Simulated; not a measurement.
# Geometry relaxation, with input and output: CuHO

The run: geometry relaxation of CuHO. Method and program: SCAN/6-31G, RKS.

The geometry comes from this level: PBE0-D4/def2-TZVP.

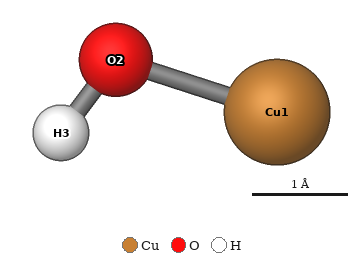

*The input geometry (ball-and-stick view, seen on its broad side; atoms are numbered from 1 in the order of the input). Sticks mark near contacts.*

Bond lengths as drawn: Cu–O 1.78 Å and H–O 0.96 Å.

Input file
```yaml
crystal:
  periodic: [false, false, false]
  atoms:
    - symbol: Cu
      position_ang: [-1.152790, 0.285260, -0.596950]
    - symbol: O
      position_ang: [0.412870, 0.307820, 0.260030]
    - symbol: H
      position_ang: [0.739920, -0.593080, 0.336920]
basis:
  gaussian:
    orbitals: 6-31G
    fitting: {mean_field: def2-universal-jkfit, correlation: def2-TZVP-rifit.json}
hamiltonian: {xc: {name: SCAN}}
relax: {max_steps: 20}
```

Hardware: 1 thread of Arm Neoverse V2, 24 GiB of memory available, shared host.

Run as:
```bash
dft run job.yaml --threads 1 --pin off --max-ram 3480MiB --events-out events.jsonl --progress --plain --runs-dir runs
```

Log
```
Error: YAML parse error: error: line 14 column 19: hamiltonian.xc: no functional is named "SCAN"; the names, which are not case-sensitive, are SVWN5, SPW92, PBE, PBE0, PBEsol, revPBE, revPBE0, RPBE, rPW86-PBE, HSE06, wPBEh, LC-wPBE, HISS, HF, BLYP, B3LYP, B3LYP5, BHLYP, CAM-B3LYP, r2SCAN, r2SCANh, r2SCAN0, r2SCAN50, B97, wB97, wB97X, wB97X-V, B97M-V, wB97M-V, B2PLYP, B2GP-PLYP, PBE0-DH, PBE-QIDH
  --> <input>:14:19
   |
12 |     orbitals: 6-31G
13 |     fitting: {mean_field: def2-universal-jkfit, correlation: def2-TZVP-rifit.json}
14 | hamiltonian: {xc: {name: SCAN}}
   |                   ^ hamiltonian.xc: no functional is named "SCAN"; the names, which are not case-sensitive, are SVWN5, SPW92, PBE, PBE0, PBEsol, revPBE, revPBE0, RPBE, rPW86-PBE, HSE06, wPBEh, LC-wPBE, HISS, HF, BLYP, B3LYP, B3LYP5, BHLYP, CAM-B3LYP, r2SCAN, r2SCANh, r2SCAN0, r2SCAN50, B97, wB97, wB97X, wB97X-V, B97M-V, wB97M-V, B2PLYP, B2GP-PLYP, PBE0-DH, PBE-QIDH
15 | relax: {max_steps: 20}
   |
```

What the run reported

| quantity | value |
| --- | --- |
| outcome | refused by the program |

What went wrong

Some settings of this run were drawn to be unusual or wrong (xc set to SCAN (from casscf)). The program refused the input: “YAML parse error: error: line 14 column 19: hamiltonian.xc: no functional is named "SCAN" …”

The run behind this (3 atoms in its input) lasted 0.02 s of wall time on one thread of Arm Neoverse V2. The machine was shared, and the program was a development build.
